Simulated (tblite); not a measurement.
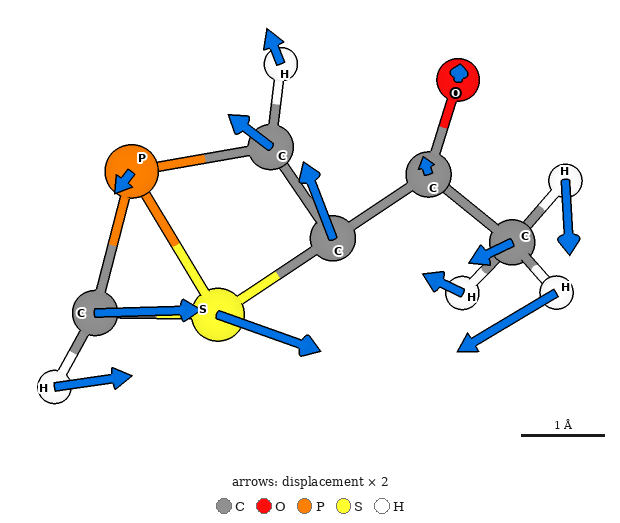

A relaxation of C5H5OPS. The starting structure is drawn; blue arrows show the displacements, 2 times their true length. The two geometries are superimposed by the best rigid fit.

Style: ball-and-stick. Shown at a tilt.

Level of theory: GFN2-xTB geometry optimisation, gas phase in tblite 0.8.0. 

What did the optimiser do to the structure, and how much energy did it gain?

After 85 geometry steps the energy has fallen by 705.0 kJ/mol. The largest move after the best rigid fit is that of the S atom, 0.74 Å. Largest moves by element: S 0.74 Å, H 0.71 Å, C 0.69 Å, P 0.18 Å, O 0.14 Å. Near-neighbour distances that change, for instance: P–S 2.326 → 2.946 Å, C–S 2.166 → 2.624 Å, C–C 1.555 → 1.368 Å, C–P 1.814 → 1.712 Å. Bond angles that change, for instance: C–C–S 179.6° → 121.2°, C–S–C 144.9° → 94.8°, P–C–H 163.3° → 124.7°. Among other motions, torsion angles change about C–C by about 25°. The run took 0.48 s on 1 thread of Arm Neoverse V2, on a shared host.
